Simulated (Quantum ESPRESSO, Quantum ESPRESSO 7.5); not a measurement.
**Complex bands of BeSe, zinc blende type, lattice constant set to 5.076 Å**

Aim: how fast states decay in the gap of BeSe, zinc blende type, lattice constant set to 5.076 Å.

Method: plane-wave DFT, LDA, PseudoDojo norm-conserving pseudopotentials, in Quantum ESPRESSO 7.5.

The structure was built from a prototype and need not be the compound's stable phase.

## (1) The structure

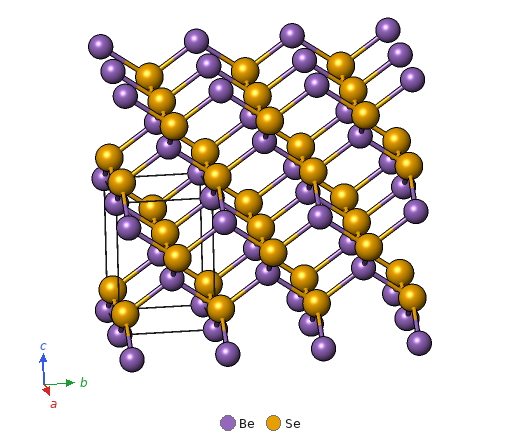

Start, viewed from the side, with the c axis up; beryllium purple, selenium orange. 2×3×2 cells are drawn. Some periodic images of atoms are drawn too.

## (2) Ground state

pwcond needs a cell whose third axis lies along the current and stands perpendicular to the other two.

The input, scf.in:

```
&control
  prefix = 'scf'
  outdir = './out'
  pseudo_dir = './pseudo'
  calculation = 'scf'
  tprnfor = .true.
/
&system
  ibrav = 0
  nat = 4
  ntyp = 2
  ecutwfc = 78
  ecutrho = 312
  occupations = 'fixed'
  nbnd = 24
/
&electrons
  conv_thr = 1e-09
  mixing_beta = 0.6
  electron_maxstep = 120
/
ATOMIC_SPECIES
  Be  9.0122  Be.dojo-sr-lda-0.4.1-standard.upf
  Se  78.9710  Se.dojo-sr-lda-0.4.1-standard.upf
CELL_PARAMETERS angstrom
  3.58927402130291 0.00000000000000 0.00000000000000
  0.00000000000000 3.58927402130291 0.00000000000000
  0.00000000000000 0.00000000000000 5.07600000000000
ATOMIC_POSITIONS crystal
  Be  0.000000000000 0.000000000000 0.000000000000
  Se  0.500000000000 0.000000000000 0.250000000000
  Be  0.500000000000 0.500000000000 0.500000000000
  Se  0.000000000000 0.500000000000 0.750000000000
K_POINTS automatic
  8 8 6 0 0 0
```

Started as:

```bash
> OMP_NUM_THREADS=1 mpirun -n 2 pw.x -nk 2 -in scf.in > scf.out
```

What it wrote:

```text
Program PWSCF v.7.5 starts
[citation notice left out]

     Parallel version (MPI & OpenMP), running on       2 processor cores
     Number of MPI processes:                 2
     Threads/MPI process:                     1

     MPI processes distributed on     1 nodes
[...]
Current dimensions of program PWSCF are:
     Max number of different atomic species (ntypx) = 10
     Max number of k-points (npk) =  40000
     Max angular momentum in pseudopotentials (lmaxx) =  4
     Found identity + ( -0.5000 -0.5000 -0.5000) symmetry
     This is a supercell, fractional translations are disabled
     Message from routine setup:
     using ibrav=0 with symmetry is DISCOURAGED, use correct ibrav instead

     K-points division:     npool     =       2
     Subspace diagonalization in iterative solution of the eigenvalue problem:
     a serial algorithm will be used

     G-vector sticks info
     --------------------
     sticks:   dense  smooth     PW     G-vecs:    dense   smooth      PW
     Sum        1137    1137    341                40949    40949    6569

     Using Slab Decomposition

     bravais-lattice index     =            0
     lattice parameter (alat)  =       6.7827  a.u.
     unit-cell volume          =     441.2975 (a.u.)^3
     number of atoms/cell      =            4
     number of atomic types    =            2
     number of electrons       =        40.00
     number of Kohn-Sham states=           24
     kinetic-energy cutoff     =      78.0000  Ry
     charge density cutoff     =     312.0000  Ry
     scf convergence threshold =      1.0E-09
     mixing beta               =       0.6000
     number of iterations used =            8  plain     mixing
     Exchange-correlation= SLA  PW   NOGX NOGC
                           (   1   4   0   0   0   0   0)

     celldm(1)=   6.782745  celldm(2)=   0.000000  celldm(3)=   0.000000
     celldm(4)=   0.000000  celldm(5)=   0.000000  celldm(6)=   0.000000

     crystal axes: (cart. coord. in units of alat)
               a(1) = (   1.000000   0.000000   0.000000 )
               a(2) = (   0.000000   1.000000   0.000000 )
               a(3) = (   0.000000   0.000000   1.414214 )

     reciprocal axes: (cart. coord. in units 2 pi/alat)
               b(1) = (  1.000000  0.000000  0.000000 )
               b(2) = (  0.000000  1.000000  0.000000 )
               b(3) = (  0.000000  0.000000  0.707107 )

     PseudoPot. # 1 for Be read from file:
     ./pseudo/Be.dojo-sr-lda-0.4.1-standard.upf
     Pseudo is Norm-conserving, Zval =  4.0
     Generated using ONCVPSP code by D. R. Hamann
     Using radial grid of 1358 points,  4 beta functions with:
                l(1) =   0
                l(2) =   0
                l(3) =   1
                l(4) =   1

     PseudoPot. # 2 for Se read from file:
     ./pseudo/Se.dojo-sr-lda-0.4.1-standard.upf
     Pseudo is Norm-conserving + core correction, Zval = 16.0
     Generated using ONCVPSP code by D. R. Hamann
     Using radial grid of 1198 points,  6 beta functions with:
                l(1) =   0
                l(2) =   0
                l(3) =   1
                l(4) =   1
                l(5) =   2
                l(6) =   2

     atomic species   valence    mass     pseudopotential
     Be                4.00     9.01220     Be( 1.00)
     Se               16.00    78.97100     Se( 1.00)

      8 Sym. Ops. (no inversion) found

   Cartesian axes

     site n.     atom                  positions (alat units)
         1        Be     tau(   1) = (   0.0000000   0.0000000   0.0000000  )
         2        Se     tau(   2) = (   0.5000000   0.0000000   0.3535534  )
         3        Be     tau(   3) = (   0.5000000   0.5000000   0.7071068  )
         4        Se     tau(   4) = (   0.0000000   0.5000000   1.0606602  )

     number of k points=    60
                       cart. coord. in units 2pi/alat
        k(    1) = (   0.0000000   0.0000000   0.0000000), wk =   0.0052083
        k(    2) = (   0.0000000   0.0000000   0.1178511), wk =   0.0104167
        k(    3) = (   0.0000000   0.0000000   0.2357023), wk =   0.0104167
        k(    4) = (   0.0000000   0.0000000  -0.3535534), wk =   0.0052083
        k(    5) = (   0.0000000   0.1250000   0.0000000), wk =   0.0208333
        k(    6) = (   0.0000000   0.1250000   0.1178511), wk =   0.0416667
        k(    7) = (   0.0000000   0.1250000   0.2357023), wk =   0.0416667
        k(    8) = (   0.0000000   0.1250000  -0.3535534), wk =   0.0208333
        k(    9) = (   0.0000000   0.2500000   0.0000000), wk =   0.0208333
        k(   10) = (   0.0000000   0.2500000   0.1178511), wk =   0.0416667
[...]
k(   60) = (  -0.5000000  -0.5000000  -0.3535534), wk =   0.0052083

     Dense  grid:    40949 G-vectors     FFT dimensions: (  40,  40,  54)

     Estimated max dynamical RAM per process >      97.05 MB

     Estimated total dynamical RAM >     184.10 MB

     Initial potential from superposition of free atoms

     starting charge      39.9995, renormalised to      40.0000
     Starting wfcs are   22 randomized atomic wfcs +    2 random wfcs

     total cpu time spent up to now is        4.3 secs

     per-process dynamical memory:    85.5 Mb

     Self-consistent Calculation

     iteration #  1     ecut=    78.00 Ry     beta= 0.60
     Davidson diagonalization with overlap
     ethr =  1.00E-02,  avg # of iterations =  5.3

     Threshold (ethr) on eigenvalues was too large:
     Diagonalizing with lowered threshold

     Davidson diagonalization with overlap
     ethr =  1.69E-04,  avg # of iterations =  5.2

     total cpu time spent up to now is       31.0 secs

     total energy              =    -540.28473583 Ry
     estimated scf accuracy    <       0.07403260 Ry

     iteration #  2     ecut=    78.00 Ry     beta= 0.60
[...]
total energy              =    -540.28647917 Ry
     estimated scf accuracy    <       0.00545183 Ry

     iteration #  3     ecut=    78.00 Ry     beta= 0.60
[...]
c_bands:  1 eigenvalues not converged
[...]
total energy              =    -540.28706008 Ry
     estimated scf accuracy    <       0.00011847 Ry

     iteration #  4     ecut=    78.00 Ry     beta= 0.60
[...]
total energy              =    -540.28708141 Ry
     estimated scf accuracy    <       0.00001050 Ry

     iteration #  5     ecut=    78.00 Ry     beta= 0.60
[...]
total energy              =    -540.28708211 Ry
     estimated scf accuracy    <       0.00000055 Ry

     iteration #  6     ecut=    78.00 Ry     beta= 0.60
[...]
total energy              =    -540.28708229 Ry
     estimated scf accuracy    <       0.00000007 Ry

     iteration #  7     ecut=    78.00 Ry     beta= 0.60
[...]
total energy              =    -540.28708229 Ry
     estimated scf accuracy    <       0.00000001 Ry

     iteration #  8     ecut=    78.00 Ry     beta= 0.60
[...]
End of self-consistent calculation

          k = 0.0000 0.0000 0.0000 (  5175 PWs)   bands (ev):

   -90.1647 -90.1641 -39.1254 -39.1253 -39.1253 -39.1253 -39.1230 -39.1230
   -39.1170 -39.1166 -39.1165 -39.1154  -6.2658  -4.3493   2.5695   5.0263
     5.0263   7.8340   7.8340   7.8340  10.2323  11.9898  12.2946  12.7933

          k = 0.0000 0.0000 0.1179 (  5151 PWs)   bands (ev):

   -90.1645 -90.1642 -39.1254 -39.1252 -39.1250 -39.1250 -39.1231 -39.1231
   -39.1170 -39.1165 -39.1164 -39.1156  -6.1691  -4.5291   2.8764   5.1499
     5.1499   7.2482   7.5072   7.5072  10.4208  12.1541  12.3720  13.1977

          k = 0.0000 0.0000 0.2357 (  5187 PWs)   bands (ev):

   -90.1645 -90.1644 -39.1254 -39.1252 -39.1247 -39.1247 -39.1237 -39.1237
   -39.1170 -39.1167 -39.1163 -39.1159  -5.8895  -4.9632   3.6878   5.5131
     5.5131   6.0597   6.8073   6.8073  10.9027  12.0086  12.6965  14.1066

          k = 0.0000 0.0000-0.3536 (  5114 PWs)   bands (ev):

   -90.1643 -90.1642 -39.1252 -39.1252 -39.1241 -39.1241 -39.1241 -39.1241
   -39.1166 -39.1166 -39.1160 -39.1160  -5.4625  -5.4625   4.8044   4.8044
     6.0879   6.0879   6.0879   6.0879  11.4798  11.4798  13.6259  13.6259

          k = 0.0000 0.1250 0.0000 (  5159 PWs)   bands (ev):

   -90.1645 -90.1642 -39.1253 -39.1252 -39.1251 -39.1250 -39.1232 -39.1231
   -39.1170 -39.1165 -39.1164 -39.1156  -6.1574  -4.3411   2.6917   4.4581
     5.1450   6.9414   7.4538   7.7780  10.7517  12.4839  12.6363  12.9242

          k = 0.0000 0.1250 0.1179 (  5158 PWs)   bands (ev):

   -90.1644 -90.1643 -39.1252 -39.1251 -39.1250 -39.1250 -39.1233 -39.1233
   -39.1169 -39.1164 -39.1164 -39.1157  -6.0636  -4.5059   2.9031   4.6735
     5.2647   6.2124   7.4874   7.6001  10.9268  12.4252  12.7937  13.1487

[...]
highest occupied, lowest unoccupied level (ev):     7.8340   10.2323

!    total energy              =    -540.28708229 Ry
     estimated scf accuracy    <          7.6E-10 Ry

     The total energy is the sum of the following terms:
     one-electron contribution =    -306.94464674 Ry
     hartree contribution      =     152.93855626 Ry
     xc contribution           =    -104.85998730 Ry
     ewald contribution        =    -281.42100451 Ry

     convergence has been achieved in   8 iterations

     Forces acting on atoms (cartesian axes, Ry/au):

     atom    1 type  1   force =     0.00000000    0.00000000    0.00000000
     atom    2 type  2   force =     0.00000000    0.00000000    0.00002054
     atom    3 type  1   force =     0.00000000    0.00000000    0.00000000
     atom    4 type  2   force =     0.00000000    0.00000000   -0.00002054

     Total force =     0.000029     Total SCF correction =     0.000023
     SCF correction compared to forces is large: reduce conv_thr to get better values

[...]
=------------------------------------------------------------------------------=
   JOB DONE.
=------------------------------------------------------------------------------=
```

Wall time 1.8 min (2 MPI ranks of Arm Neoverse N1, shared host); peak memory 0.26 GiB; 3.1 min of CPU time.

Numbers from this step:

- free energy: -7350.9802 eV
- valence top, on the run's zero: 7.834 eV
- conduction bottom, on the run's zero: 10.23 eV
- gap by band count: 2.398 eV

The run needed 8 iterations to bring the estimated error under 1e-09 Ry.

(Part 1 of 2 ends here.)

[Logs are printed without paths, hosts, clocks, repeated set-up lines and the standing remarks that a program may print on its own settings, such as how far it seeks lower states.]

[Hosts, paths, dates, database ids (printed as entryN), source tags and the programs' standing remarks are cut or masked in the printed files.]

[Maps of the electrostatic potential energy from the unnamed code leave out the sawtooth potential of an applied field or a dipole correction, so their vacuum need not be flat; planar profiles and work functions include it.]
